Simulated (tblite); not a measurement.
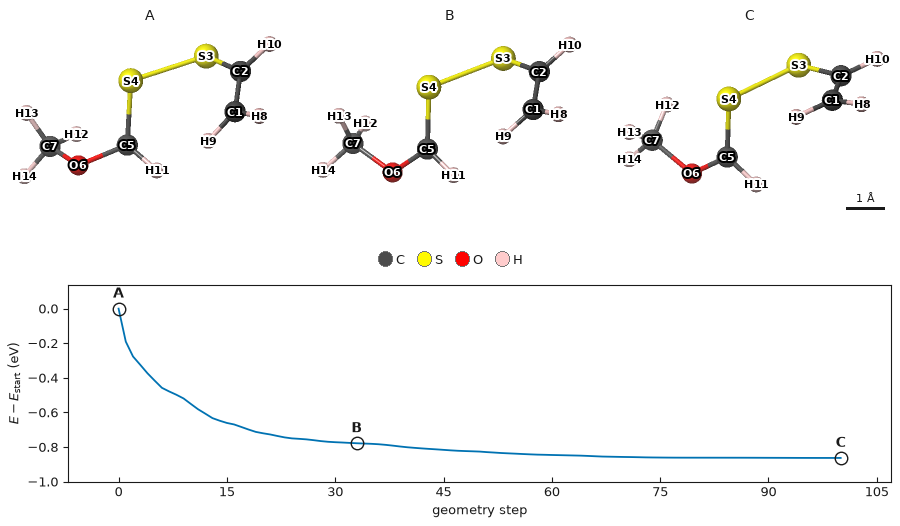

Frames of a relaxation of C4H7OS2 (multiplicity 2), marked on the history of the run. The picture is a ball-and-stick view, seen at a tilt.

These are results of GFN2-xTB geometry optimisation, gas phase in tblite 0.8.0, not measurements. 

Q: What happens along the run?

A: After 100 geometry steps the energy has fallen by 0.863 eV. The largest moves after the best rigid fit, 0.95 Å, are those of O6 and H9. By element the largest moves are H 0.95 Å, O 0.95 Å, S 0.58 Å, C 0.38 Å. Among the contacts that change: S4–C5 1.797 → 1.680 Å, C5–O6 1.414 → 1.335 Å, S3–S4 2.128 → 2.170 Å, C7–H13 1.125 → 1.094 Å. Among the angles between lasting bonds that change: S4–C5–O6 111.3° → 125.2°, C5–O6–C7 104.3° → 117.4°, S3–C2–H10 117.1° → 109.5°. Among other motions, groups turn about O6–C7 by about 35°, C2–S3 by about 35°. From step 0 to 33: O6 moves most (0.76 Å), energy −0.778 eV. From step 33 to 100: H9 moves most (0.76 Å), energy −0.085 eV.

| step | E − E(0), eV |
| --- | --- |
| 0 | 0.0000 |
| 1 | -0.1907 |
| 2 | -0.2765 |
| 3 | -0.3244 |
| 4 | -0.3734 |
| 5 | -0.4160 |
| 6 | -0.4574 |
| 7 | -0.4784 |
| 8 | -0.4974 |
| 9 | -0.5190 |
| 10 | -0.5504 |
| 15 | -0.6604 |
| 19 | -0.7121 |
| 24 | -0.7496 |
| 29 | -0.7692 |
| 34 | -0.7794 |
| 38 | -0.7916 |
| 43 | -0.8104 |
| 48 | -0.8229 |
| 53 | -0.8342 |
| 57 | -0.8419 |
| 62 | -0.8474 |
| 67 | -0.8546 |
| 72 | -0.8584 |
| 76 | -0.8607 |
| 81 | -0.8612 |
| 86 | -0.8613 |
| 91 | -0.8619 |
| 95 | -0.8625 |
| 100 | -0.8626 |

Timing: the GFN2-xTB geometry optimisation behind this (14 atoms in its input) took 0.69 s of wall time on one thread of Intel Xeon Platinum 8488C, with a peak memory of 0.18 GiB. The host was shared with other jobs.
